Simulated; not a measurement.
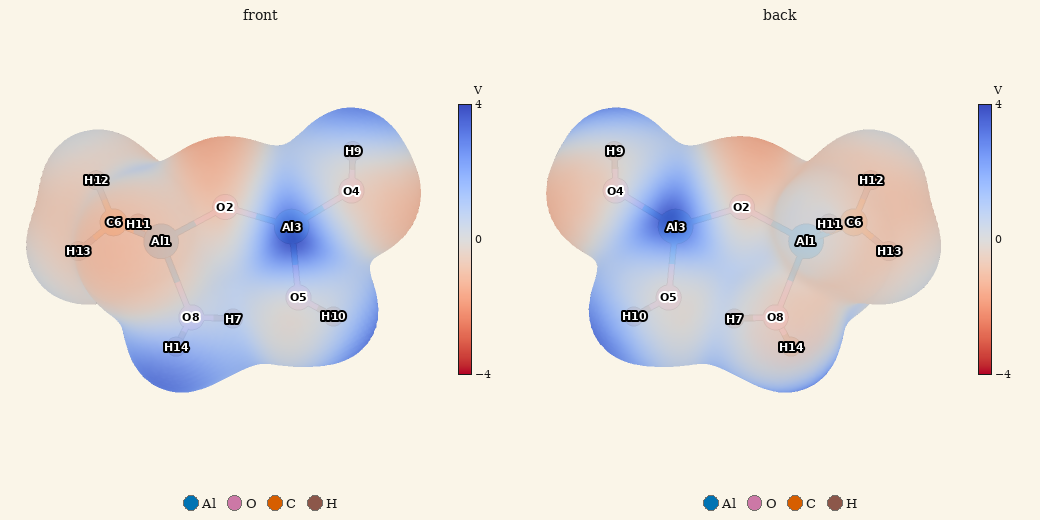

The picture shows: CH7Al2O4 (doublet). The molecular electrostatic potential painted on the density surface at 0.002 e/bohr³, seen from the front and from behind; the colour scale runs from red (negative) to blue (positive).

The reactant side of a reaction path; geometry: PBE0-D4/def2-TZVP.

These are results of an electronic-structure code, UKS PBE0-D4/def2-TZVPP, not measurements.

| atom | x (Å) | y (Å) | z (Å) |
| --- | --- | --- | --- |
| Al | -0.7966 | -1.0268 | 0.6721 |
| O | -0.8560 | 0.7009 | 0.4559 |
| Al | 0.2678 | 1.9124 | 0.3190 |
| O | 0.1185 | 3.5901 | 0.2448 |
| O | 1.8751 | 1.2876 | 0.2464 |
| C | -1.6212 | -2.0863 | -0.7687 |
| H | 1.6421 | -0.3534 | 0.2987 |
| O | 1.1812 | -1.2379 | 0.3336 |
| H | -0.7211 | 4.0452 | 0.2702 |
| H | 2.6569 | 1.8222 | 0.1170 |
| H | -1.2809 | -1.7210 | -1.7449 |
| H | -2.7120 | -2.0039 | -0.7437 |
| H | -1.3704 | -3.1485 | -0.6990 |
| H | 1.6166 | -1.7804 | 0.9987 |

Q: Where is the surface potential most negative and most positive?

A: The most negative region (about −1.5 V) lies over O2, the most positive (about +3.5 V) over Al3. O2 is a likely acceptor of a hydrogen bond.

The PBE0-D4/def2-TZVPP run behind this (14 atoms in its input) needed 2.9 s of wall time on one NVIDIA H100 GPU, with 4 threads of AMD EPYC 7R13. Launch command: `dft run in.yaml --threads 4 --pin off --events-out ev --progress --plain --max-ram 46080MiB --backend cuda --devices 0, --max-vram 37GiB`. The host and GPU were shared, and the program was a development build.
